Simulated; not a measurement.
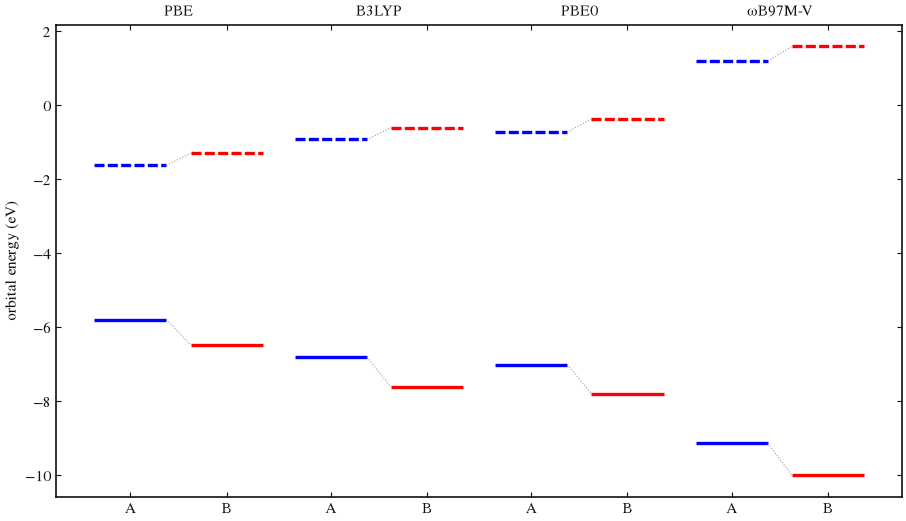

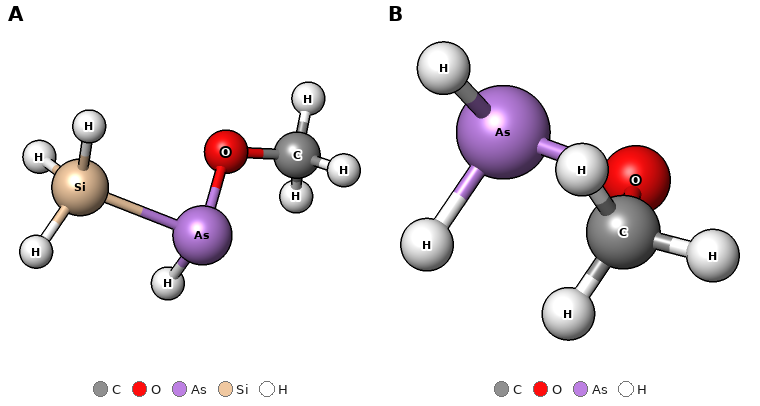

One change: A, CH₇AsOSi (SMILES CO[AsH][SiH3]), becomes B, CH₅AsO (SMILES CO[AsH2]). SiH₃ on As is replaced by H. HOMO (solid) and LUMO (dashed) computed in def2-TZVPP at PBE0-D4/def2-TZVP geometries, both minima by their frequencies, gas phase. Empty levels above zero depend strongly on the basis.

**What does the change do to HOMO and LUMO?**

PBE: the HOMO falls by 0.68 eV, the LUMO rises by 0.33 eV, and the separation goes from 4.17 to 5.18 eV. B3LYP: the HOMO falls by 0.81 eV, the LUMO rises by 0.32 eV, and the separation goes from 5.88 to 7.01 eV. PBE0: the HOMO falls by 0.78 eV, the LUMO rises by 0.37 eV, and the separation goes from 6.28 to 7.43 eV. ωB97M-V: the HOMO falls by 0.86 eV, the LUMO rises by 0.40 eV, and the separation goes from 10.33 to 11.59 eV.

**Do the functionals agree on the effect?**

They agree on the direction for both levels; the HOMO shift lies between −0.86 and −0.68 eV and the LUMO shift between 0.32 and 0.40 eV, while the separations themselves differ by up to 6.4 eV between functionals.

Known limits of this run: one conformer of each flexible molecule.
